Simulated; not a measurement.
**Rh-Ir-Ir-Ir-Rh stack of (111) layers: electron–phonon coupling and resistivity**

Wanted: the electron–phonon coupling λ, α²F(ω) and the phonon-limited resistivity of Rh-Ir-Ir-Ir-Rh stack of (111) layers, on meshes from cheap to dear.

Main program and level: unnamed code; DFT LDA, scalar-relativistic, plane waves, PAW; PAW set soft_1.

### 1. Set-up

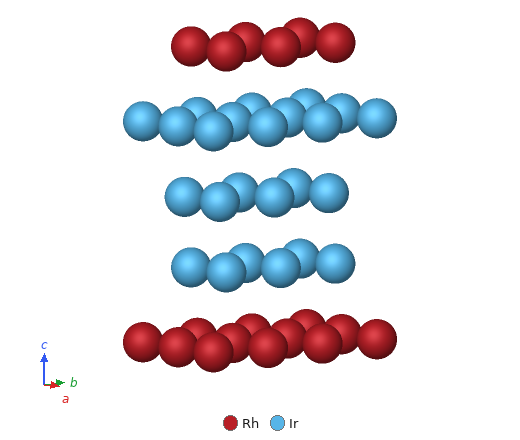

Start, viewed from the side, with the c axis up; rhodium red, iridium blue. 2×3×1 cells are drawn. Some periodic images of atoms are drawn too.

The cell holds 5 atoms: 2 Rh and 3 Ir. Its edges and angles: a = 2.715 Å, b = 2.715 Å, c = 19.868 Å, α = 90.0°, β = 90.0°, γ = 120.0°. Vacuum lies along c.

### 2. Rough relaxation

The start is far from rest, so a relaxation with loose thresholds does the first part.

input.yaml reads:

```yaml
crystal:
  lattice:
    - [2.71529, 0.0, 0.0]
    - [-1.35765, 2.35151, 0.0]
    - [0.0, 0.0, 19.8681]
  atoms:
    - { symbol: Rh, position: [0.0, 0.0, 0.27682566] }
    - { symbol: Ir, position: [0.33333333, 0.66666667, 0.38841283] }
    - { symbol: Ir, position: [0.66666667, 0.33333333, 0.5] }
    - { symbol: Ir, position: [0.0, 0.0, 0.61158717] }
    - { symbol: Rh, position: [0.33333333, 0.66666667, 0.72317434] }
  periodic: [true, true, false]
kpoints:
  mp_grid: { grid: [9, 9, 1] }
hamiltonian:
  xc: lda
  pseudopotentials: { kind: paw, paw: { folder: soft_1 }, xc_functional: pbe }
scf:
  occupations: { method: gaussian, width: 0.1 }
output:
  forces: true
  stress: true
  eigenvalues: true
relax:
  adjacent_minimum: "off"
  f_tol: 0.05
  max_steps: 80
  cell: { stress_2d_tol: 0.02 }
```

Launch:

```sh
$ dft run input.yaml --threads 4 --pin off --max-ram 12288MiB --backend cpu --events-out ev --progress --plain --runs-dir out
```

Numbers of over 12 decimals in the logs are rounded to 6 here.

Log:

```text
Warning: crystal.periodic: the lattice vector that does not repeat stood 0.000° off the slab's normal, 19.868 Å along it as the deck builds it. The run solves the slab on a vector along the normal, 41.536 Å long, with every atom where it was (on the deck's vector they left 11.00 Å outside them, and the widest stretch free of ions among them is 2.22 Å). A fractional position that the run reports is one of the run's ce [...]
The last accepted step is kept in <dir> (removed where the run ends without a failure and the disk answers)
crystal.periodic: the lattice vector that does not repeat stood 0.000° off the slab's normal, 19.868 Å along it as the deck builds it. The run solves the slab on a vector along the normal, 41.536 Å long, with every atom where it was (on the deck's vector they left 11.00 Å outside them, and the widest stretch free of ions among them is 2.22 Å). A fractional position that the run reports is one of the run's cell, which [...]
Engine: dft, aarch64-unknown-linux-gnu
Pseudopotentials: kind: paw
Pseudopotential: Rh, paw, valence charge 17, recommended cutoff 420 eV (normal), soft_1/Rh.paw
Pseudopotential: Ir, paw, valence charge 17, recommended cutoff 420 eV (normal), soft_1/Ir.paw
Functional definition: SPW92
  exchange = slater_x
  correlation = pw_c
Crystal: 5 atoms, lattice volume = 265.210 Å³
Basis set: ecut = 420 eV, 5233 PW (Γ)
Bands: 51, of which v1, the nominal top of the filled ones, is band 43 counted from 1 (42 counted from 0)
Symmetry: 12 space group operations
Space group: P-3m1 (ITA 164), of the structure as read, at distance tolerance 6.4e-5 Å
k-points: 12 of 81
Non-local potential: Rh, projectors of the file, l = 0: 3, l = 1: 2, l = 2: 2, l = 3: 1
Non-local potential: Ir, projectors of the file, l = 0: 3, l = 1: 2, l = 2: 2, l = 3: 1
PAW form: soft (Blöchl's): semilocal exchange-correlation on the pseudo side does not see the compensation charge
PAW frozen core: Rh, regenerated for the run's functional, and the local potential with it (the file was generated under x = pbe(κ = 0.804, μ = 0.219515), c = pbe(β = 0.066725))
PAW frozen core: Ir, regenerated for the run's functional, and the local potential with it (the file was generated under x = pbe(κ = 0.804, μ = 0.219515), c = pbe(β = 0.066725))
PAW one-centre angular grid: Rh, 590 points (default); XC on 64 Gauss nodes
PAW one-centre angular grid: Ir, 590 points (default); XC on 64 Gauss nodes
Initial density: superposition of atomic densities (neutral atoms: chi_scale 0, normalization atom)
Initial wavefunctions: pseudopotential atomic-orbital guess
Functional: x = slater, c = lda
SCF iter   1: F=—  HF=-47551.267563 eV  |F-HF|=—  |Δ(HF+E_count)|=         —  Δρ=6.80e-2  dr2=6.08e1  ethr=3.10e-3  ⟨swp⟩=17.3  Hψ=4619  notcnv=0  defer=2
preconditioner: auto → LDOS  [metal: Δε(μ)=0.019 eV  Ē_g=6.212 eV  σ=0.100 eV  W_gap=0.11  n_scr=28 (ndim 8)  ℏωp=15.3 eV  f_vac=0.692  D(μ)=6.36/eV (n_scr^D=26)  β→1.0]
SCF iter   2: F=—  HF=-47550.872127 eV  |F-HF|=—  |Δ(HF+E_count)|=   3.95e-1  Δρ=5.67e-2  dr2=1.34e1  ethr=3.10e-3  ⟨swp⟩=4.1  Hψ=1825  notcnv=0  defer=10
SCF iter   3: F=—  HF=-47548.800727 eV  |F-HF|=—  |Δ(HF+E_count)|=    2.07e0  Δρ=7.22e-3  dr2=1.60e-1  ethr=3.10e-3  ⟨swp⟩=3.2  Hψ=1511  notcnv=0  defer=13
SCF iter   4: F=—  HF=-47548.807270 eV  |F-HF|=—  |Δ(HF+E_count)|=   6.54e-3  Δρ=2.77e-3  dr2=4.40e-2  ethr=1.89e-4  ⟨swp⟩=3.2  Hψ=1482  notcnv=0  defer=13
SCF iter   5: F=—  HF=-47548.800824 eV  |F-HF|=—  |Δ(HF+E_count)|=   6.45e-3  Δρ=9.67e-4  dr2=2.17e-3  ethr=5.18e-5  ⟨swp⟩=3.6  Hψ=1271  notcnv=0  defer=13
SCF iter   6: F=—  HF=-47548.801035 eV  |F-HF|=—  |Δ(HF+E_count)|=   2.11e-4  Δρ=7.24e-4  dr2=3.78e-3  ethr=2.55e-6  ⟨swp⟩=3.8  Hψ=1529  notcnv=0  defer=13
SCF iter   7: F=—  HF=-47548.800922 eV  |F-HF|=—  |Δ(HF+E_count)|=   1.13e-4  Δρ=1.66e-4  dr2=2.44e-4  ethr=2.55e-6  ⟨swp⟩=2.1  Hψ=858  notcnv=0  defer=13
SCF iter   8: F=—  HF=-47548.800931 eV  |F-HF|=—  |Δ(HF+E_count)|=   9.26e-6  Δρ=5.44e-5  dr2=1.69e-5  ethr=2.88e-7  ⟨swp⟩=3.5  Hψ=1290  notcnv=0  defer=13
SCF iter   9: F=—  HF=-47548.801271 eV  |F-HF|=—  |Δ(HF+E_count)|=   3.39e-4  Δρ=3.12e-5  dr2=1.34e-5  ethr=1.99e-8  ⟨swp⟩=3.6  Hψ=1450  notcnv=0  defer=13
SCF iter  10: F=—  HF=-47548.801272 eV  |F-HF|=—  |Δ(HF+E_count)|=   7.33e-7  Δρ=2.53e-5  dr2=6.59e-6  ethr=1.57e-8  ⟨swp⟩=1.7  Hψ=762  notcnv=0  defer=13
SCF iter  11: F=—  HF=-47548.801271 eV  |F-HF|=—  |Δ(HF+E_count)|=   1.99e-7  Δρ=7.39e-6  dr2=6.73e-7  ethr=7.75e-9  ⟨swp⟩=1.5  Hψ=673  notcnv=0  defer=13
SCF iter  12: F=-47548.801272 eV  HF=-47548.801272 eV  |F-HF|=7.35e-9  |Δ(HF+E_count)|=   1.25e-7  Δρ=2.90e-6  dr2=4.80e-8  ethr=1.18e-10  ⟨swp⟩=18.5  Hψ=4324  notcnv=0
SCF 1 converged in 12 iterations: F = -47548.801272 eV  dr2 = 4.80e-8
  greatest PAW one-centre occupation: 1.000 electrons in one spin orbital (limit 2), on the Ir atom at site 3 (counted from 0), in its partial waves of l = 0
relax step   1: F+E_penalty+E_count = -47548.80127153 eV  Δ(F+E_penalty+E_count) = +0.000e0 eV  max|allowed force component| = 9.835e-1 eV/Å  Δτ_max = 0.0000 Å  P = -20.571 N/m  Ω = 265.210 Å³  fix = [c, alpha, beta]  reactions: c -0.000 N/m  (12 SCF iters, dr2 threshold 1.00e-7 eV, accepted)
Crystal: 5 atoms, lattice volume = 246.263 Å³
Basis set: ecut = 420 eV, 4933 PW (Γ)
Initial density: handed on by an earlier stage of this run
Initial wavefunctions: those handed on with the density
SCF iter   1: F=—  HF=-47548.869576 eV  |F-HF|=—  |Δ(HF+E_count)|=         —  Δρ=1.87e-2  dr2=3.78e0  ethr=3.10e-3  ⟨swp⟩=18.4  Hψ=3899  notcnv=0  defer=4
preconditioner: auto → LDOS  [metal: Δε(μ)=0.078 eV  Ē_g=6.939 eV  σ=0.100 eV  W_gap=0.39  n_scr=30 (ndim 8)  ℏωp=15.9 eV  f_vac=0.705  D(μ)=3.35/eV (n_scr^D=20)  β→1.0]
SCF iter   2: F=—  HF=-47549.022909 eV  |F-HF|=—  |Δ(HF+E_count)|=   1.53e-1  Δρ=2.52e-2  dr2=7.97e0  ethr=3.10e-3  ⟨swp⟩=3.6  Hψ=1155  notcnv=0  defer=14
SCF iter   3: F=—  HF=-47548.753150 eV  |F-HF|=—  |Δ(HF+E_count)|=   2.70e-1  Δρ=7.63e-3  dr2=4.23e-1  ethr=3.10e-3  ⟨swp⟩=2.7  Hψ=879  notcnv=0  defer=14
SCF iter   4: F=—  HF=-47548.773035 eV  |F-HF|=—  |Δ(HF+E_count)|=   1.99e-2  Δρ=5.06e-3  dr2=7.82e-2  ethr=4.97e-4  ⟨swp⟩=3.2  Hψ=1417  notcnv=0  defer=17
SCF iter   5: F=—  HF=-47548.758143 eV  |F-HF|=—  |Δ(HF+E_count)|=   1.49e-2  Δρ=2.31e-3  dr2=1.50e-2  ethr=9.20e-5  ⟨swp⟩=3.3  Hψ=1270  notcnv=0  defer=17
SCF iter   6: F=—  HF=-47548.755826 eV  |F-HF|=—  |Δ(HF+E_count)|=   2.32e-3  Δρ=8.53e-4  dr2=2.54e-3  ethr=1.76e-5  ⟨swp⟩=3.4  Hψ=1329  notcnv=0  defer=17
[...]
SCF iter  10: F=—  HF=-47549.045787 eV  |F-HF|=—  |Δ(HF+E_count)|=   2.19e-8  Δρ=1.59e-6  dr2=6.60e-9  ethr=1.71e-10  ⟨swp⟩=3.3  Hψ=1408  notcnv=0  defer=12
SCF iter  11: F=—  HF=-47549.045787 eV  |F-HF|=—  |Δ(HF+E_count)|=   6.67e-9  Δρ=4.57e-7  dr2=8.66e-10  ethr=7.77e-12  ⟨swp⟩=4.2  Hψ=1604  notcnv=0  defer=12
SCF iter  12: F=—  HF=-47549.045787 eV  |F-HF|=—  |Δ(HF+E_count)|=  6.18e-10  Δρ=1.58e-7  dr2=7.68e-11  ethr=1.02e-12  ⟨swp⟩=3.6  Hψ=1274  notcnv=0  defer=12
SCF iter  13: F=—  HF=-47549.045787 eV  |F-HF|=—  |Δ(HF+E_count)|=  9.90e-10  Δρ=6.47e-8  dr2=5.66e-11  ethr=1.00e-12  ⟨swp⟩=1.5  Hψ=692  notcnv=0  defer=12
SCF iter  14: F=—  HF=-47549.045787 eV  |F-HF|=—  |Δ(HF+E_count)|=  2.69e-10  Δρ=2.21e-8  dr2=2.53e-12  ethr=1.00e-12  ⟨swp⟩=1.4  Hψ=686  notcnv=0  defer=12
SCF iter  15: F=-47549.045787 eV  HF=-47549.045787 eV  |F-HF|=4.07e-10  |Δ(HF+E_count)|=  3.93e-10  Δρ=2.00e-8  dr2=8.88e-13  ethr=1.00e-12  ⟨swp⟩=20.0  Hψ=4676  notcnv=0
SCF 3 converged in 15 iterations: F = -47549.045787 eV  dr2 = 8.88e-13
relax step   3: F+E_penalty+E_count = -47549.04578746 eV  Δ(F+E_penalty+E_count) = -2.445e-1 eV  max|allowed force component| = 1.952e-1 eV/Å  Δτ_max = 0.0775 Å  P = -2.807 N/m  Ω = 256.484 Å³  energy of the carried Pulay correction = +8.942e-4 eV  fix = [c, alpha, beta]  reactions: c -0.000 N/m  (15 SCF iters, accepted)
[...]
relax step   4: F+E_penalty+E_count = -47549.05084976 eV  Δ(F+E_penalty+E_count) = -5.062e-3 eV  max|allowed force component| = 5.241e-2 eV/Å  Δτ_max = 0.0089 Å  P = +0.152 N/m  Ω = 255.190 Å³  energy of the carried Pulay correction = +1.029e-3 eV  fix = [c, alpha, beta]  reactions: c +0.000 N/m  (8 SCF iters, dr2 threshold 5.00e-7 eV, accepted)
[...]
relax step   5: F+E_penalty+E_count = -47549.05118919 eV  Δ(F+E_penalty+E_count) = -3.394e-4 eV  max|allowed force component| = 3.463e-3 eV/Å  Δτ_max = 0.0058 Å  P = -0.017 N/m  Ω = 255.398 Å³  energy of the carried Pulay correction = +1.008e-3 eV  fix = [c, alpha, beta]  reactions: c -0.000 N/m  (6 SCF iters, dr2 threshold 1.72e-7 eV, accepted)
Initial wavefunctions: pseudopotential atomic-orbital guess (no wavefunctions were taken with the density)
iter 1 solved again at ethr=4.62e-7 eV; its pass at ethr=3.10e-3 eV (dr2=3.93e-4 eV) is discarded
SCF iter   1: F=—  HF=-47549.049790 eV  |F-HF|=—  |Δ(HF+E_count)|=         —  Δρ=3.98e-5  dr2=6.66e-7  ethr=4.62e-7  ⟨swp⟩=7.1  Hψ=7747  notcnv=0
preconditioner: auto → LDOS  [metal: Δε(μ)=0.060 eV  Ē_g=6.419 eV  σ=0.100 eV  W_gap=0.31  n_scr=30 (ndim 8)  ℏωp=15.6 eV  f_vac=0.699  D(μ)=4.80/eV (n_scr^D=24)  β→1.0]
SCF iter   2: F=—  HF=-47549.050124 eV  |F-HF|=—  |Δ(HF+E_count)|=   3.34e-4  Δρ=7.88e-6  dr2=3.06e-7  ethr=7.83e-10  ⟨swp⟩=5.4  Hψ=2113  notcnv=0
SCF iter   3: F=—  HF=-47549.050124 eV  |F-HF|=—  |Δ(HF+E_count)|=   1.15e-9  Δρ=4.90e-6  dr2=1.19e-7  ethr=3.60e-10  ⟨swp⟩=4.0  Hψ=1607  notcnv=0
SCF iter   4: F=—  HF=-47549.050124 eV  |F-HF|=—  |Δ(HF+E_count)|=   6.72e-9  Δρ=2.19e-6  dr2=1.57e-8  ethr=1.40e-10  ⟨swp⟩=1.9  Hψ=849  notcnv=0
SCF iter   5: F=—  HF=-47549.050124 eV  |F-HF|=—  |Δ(HF+E_count)|=  3.64e-10  Δρ=3.47e-7  dr2=2.14e-9  ethr=1.85e-11  ⟨swp⟩=3.8  Hψ=1394  notcnv=0
SCF iter   6: F=—  HF=-47549.050124 eV  |F-HF|=—  |Δ(HF+E_count)|=  2.18e-11  Δρ=1.31e-7  dr2=7.70e-11  ethr=2.52e-12  ⟨swp⟩=3.6  Hψ=1295  notcnv=0
SCF iter   7: F=—  HF=-47549.050124 eV  |F-HF|=—  |Δ(HF+E_count)|=  8.00e-11  Δρ=6.89e-8  dr2=4.33e-11  ethr=1.00e-12  ⟨swp⟩=2.2  Hψ=874  notcnv=0
SCF iter   8: F=—  HF=-47549.050124 eV  |F-HF|=—  |Δ(HF+E_count)|=  1.16e-10  Δρ=2.95e-8  dr2=6.76e-12  ethr=1.00e-12  ⟨swp⟩=1.2  Hψ=676  notcnv=0
SCF iter   9: F=—  HF=-47549.050124 eV  |F-HF|=—  |Δ(HF+E_count)|=  7.28e-12  Δρ=2.65e-8  dr2=4.72e-12  ethr=1.00e-12  ⟨swp⟩=15.4  Hψ=4522  notcnv=0
SCF iter  10: F=-47549.050124 eV  HF=-47549.050124 eV  |F-HF|=3.49e-10  |Δ(HF+E_count)|=  1.53e-10  Δρ=2.16e-8  dr2=1.79e-12  ethr=1.00e-12  ⟨swp⟩=7.8  Hψ=3613  notcnv=0
SCF 6 converged in 10 iterations: F = -47549.050124 eV  dr2 = 1.79e-12
relax step   6: F+E_penalty+E_count = -47549.05012404 eV  Δ(F+E_penalty+E_count) = +1.065e-3 eV  max|allowed force component| = 3.497e-3 eV/Å  Δτ_max = 0.0000 Å  P = -0.010 N/m  Ω = 255.398 Å³  fix = [c, alpha, beta]  reactions: c -0.000 N/m  stress off target by 9.50e-3 N/m on what of the cell is left free  SCF on the basis re-selected at this cell (its energy is not comparable with the rows above)  (10 SCF iters)
basis re-selected at this cell: Δ(F+E_penalty+E_count) = +1.065e-3 eV, ΔP = +0.007 N/m vs the last step (what re-selecting the basis moved, of the pressure what is left beyond the Pulay correction that the steps carried, after the strain that the cell walked since its last selection, with what the two solves' SCF thresholds leave and, on support functions, any second-order correction that the steps lacked; it is no measure of the basis error at this ecutwfc). The dense FFT grid was sized anew with the basis: this SCF ran on 18×18×288 points, the steps before it on 20×20×288, so part of this shift can come from that change (see relax.cell in the input reference). [rest of the remark cut]
SCF converged after 10 iterations
Free energy (F): -47549.050124 eV
Harris-Foulkes:  -47549.050124 eV  (|F-HF|=3.49e-10)
Internal energy: -47549.026121 eV  (E = F + TS)
E sigma→0 (E₀):  -47549.038123 eV
Entropy (-TS):   -0.024003 eV (-4.801 meV/atom)
Fermi energy:    -5.515795 eV
--- Per-component energies (eV) ---
  E_band       = -2957.571619
  E_kinetic    = 2700.765121
  E_local      = -729381.758235  (includes V_loc(G=0)·N_el)
  E_nonlocal   = 1201.959714
  E_hartree    = 362621.670067
  E_xc         = -1089.347560
  E_vxc        = -1276.503896  (∫ρ·V_xc dr)
  E_paw        = -33944.022414  (= ΣΔE_a)
  E_vpaw       = -1445.375295  (= ΣTr[D̂ρ^β])
  E_aug_tail   = 0.000928  (compensation charges beyond the density's cutoff)
  E_ewald      = 350339.226243
  E_core_change = 2.480013  (= ΣΔE_core)
  E_smearing   = -0.024003  (= −TS)
  E_closure    = -0.000000  (closes the sum)
  Σ components = -47549.050124   (vs F -47549.050124, Δ=0.00e0)
--- Forces (eV/Å), atoms counted from 1 ---
  atom   1  Rh    -0.00000000     0.00000000     0.00023922
  atom   2  Ir    -0.00000000     0.00000000     0.00349692
  atom   3  Ir    -0.00000000    -0.00000000     0.00000000
  atom   4  Ir     0.00000000    -0.00000000    -0.00349692
  atom   5  Rh     0.00000000     0.00000000    -0.00023922
  max |Σ_I F_I| component: 5.78e-18 eV/Å
--- 2D stress c σ (N/m, compression-positive) ---
       -0.009500       0.000000      -0.000000
        0.000000      -0.009500       0.000000
       -0.000000       0.000000      -0.000000
  P = ½ c Tr σ = -0.0095 N/m
--- Band table (eV; the first three rows and the last of 12) ---
  k-point 0: bands = [... 39 lower, -6.6574, -6.6574, -6.5158, -6.5158, -6.0823, -6.0823, -5.5729, -5.3018, ... 4 higher]
  k-point 1: bands = [... 39 lower, -7.1500, -7.0012, -6.7424, -6.6196, -6.4626, -6.0600, -6.0313, -5.2643, ... 4 higher]
  k-point 2: bands = [... 39 lower, -7.3792, -7.0507, -6.7281, -6.7095, -6.3474, -5.9291, -5.5127, -5.2134, ... 4 higher]
  k-point 11: bands = [... 39 lower, -6.5879, -5.5769, -5.5769, -4.9894, -4.9054, -4.9054, 0.4044, 0.4044, ... 4 higher]
--- Relaxed structure (5 steps of the walk, 4 accepted, 1 SCFs on fresh bases) ---
  F+E_penalty+E_count = -47549.05012404 eV   max|allowed force component| = 3.497e-3 eV/Å   (the final SCF, on the basis selected at the relaxed cell)
  cell:  # Å, volume = 255.3979 Å³
    - [2.664588, 2.8328472693953006e-6, 0]
    - [-1.332296, 2.307599, 0]
    - [0, 0, 41.536200418216]
  atoms:
    - { symbol: Rh, position: [-2.7755577159983615e-17, -4.174390123763367e-17, 0.134637] }
    - { symbol: Ir, position: [0.333333, 0.666667, 0.186195] }
    - { symbol: Ir, position: [0.666667, 0.333333, 0.239166] }
    - { symbol: Ir, position: [-2.7755575334375666e-17, -3.876967013794002e-17, 0.292137] }
    - { symbol: Rh, position: [0.333333, 0.666667, 0.343695] }
```

Wall time 22 s (4 threads of Arm Neoverse V2, shared host); peak memory 0.66 GiB.

Relaxation path:

```
step  energy less that of the first step (eV)  largest force component (eV/Å)  volume (Å³)
   1                                   0.0000                          0.9835       265.21
   2                                   0.0453                          1.3912       246.26
   3                                  -0.2445                          0.1952       256.48
   4                                  -0.2496                          0.0524       255.19
   5                                  -0.2499                          0.0035       255.40
  6*                                  -0.2489                          0.0035       255.40
```

Relaxation steps marked * repeat the geometry before them on a plane-wave basis chosen anew for their cell, so energy and pressure can jump there. Relaxation step 2 was tried and not accepted.

The run keeps the 12 symmetry operations that it works with, so distortions that break them were not tested.

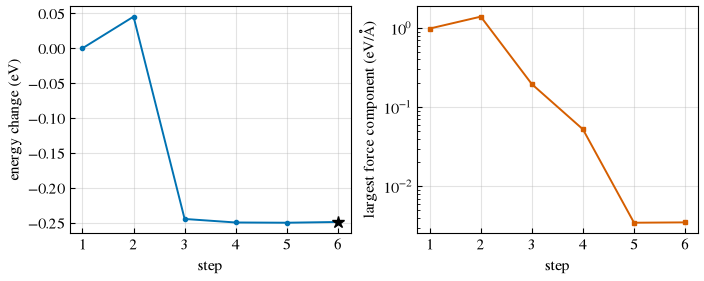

Energy and largest force along the relaxation. Stars mark steps on a basis chosen anew.

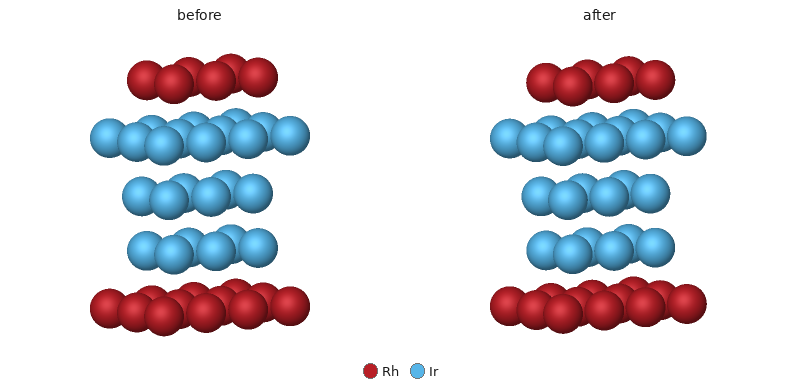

Before and after, at one scale.

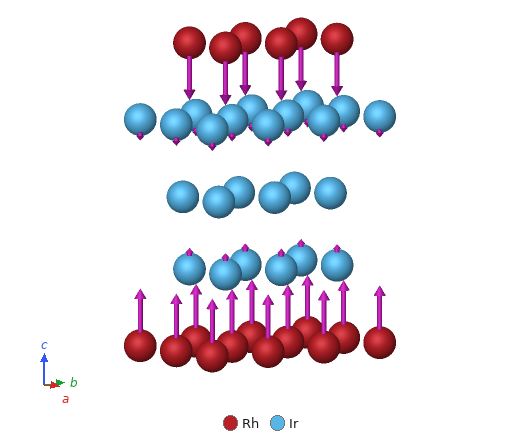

Displacements in the relaxation, exaggerated, measured against the changing cell; the longest in the cell stands for 0.09 Å. 2×3×1 cells are drawn. Some periodic images of atoms are drawn too.

```csv
cell as run,before,after,change
a (Å),2.715,2.665,-1.9 %
b (Å),2.715,2.665,-1.9 %
```

The atoms that moved most (Å, along periodic axes as changes of fractional coordinates times the final cell, across vacuum about the mean position):

| atom | dx | dy | dz | length |
| --- | --- | --- | --- | --- |
| Rh1 | 0.000 | 0.000 | 0.092 | 0.092 |
| Rh5 | 0.000 | 0.000 | -0.092 | 0.092 |
| Ir2 | 0.000 | 0.000 | 0.017 | 0.017 |
| Ir4 | 0.000 | 0.000 | -0.017 | 0.017 |

The relaxed structure:

```xyz
5
Lattice="2.6646 0.0000 0.0000 -1.3323 2.3076 0.0000 0.0000 0.0000 41.5362" Properties=species:S:1:pos:R:3
Rh    0.0000    0.0000    5.5923
Ir    0.0000    1.5384    7.7338
Ir    1.3323    0.7692    9.9341
Ir    0.0000    0.0000   12.1343
Rh    0.0000    1.5384   14.2758
```

This step gave:

* metallic on mesh: yes
* gap on the k-mesh: 0 eV

The relaxation ends with a largest force component of 0.0035 eV/Å.

(Continued in part 2 of 4.)

[Logs are printed without paths, hosts, clocks, repeated set-up lines and the standing remarks that a program may print on its own settings, such as how far it seeks lower states.]

[Hosts, paths, dates, database ids (printed as entryN), source tags and the programs' standing remarks are cut or masked in the printed files.]
